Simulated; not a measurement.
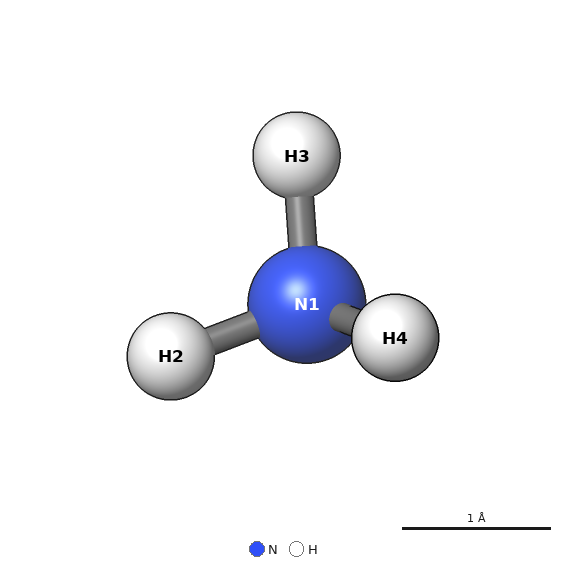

Orthographic view with a scale bar. The geometry was computed by an optimisation with PBE0-D4/def2-TZVP.

Reconstruct the coordinates (Å) as seen: x to the right, y up, z towards the viewer, origin at the mean of the atomic positions.

```xyz
4
NH3
N    0.10  -0.11  -0.24
H   -0.82  -0.46  -0.02
H    0.03   0.90  -0.28
H    0.70  -0.33   0.54
```

Run time: the PBE0-D4/def2-TZVP relaxation behind this (4 atoms in its input) took 0.65 s of wall time on 4 threads of Arm Neoverse V2. The host was shared, and the program was a development build.
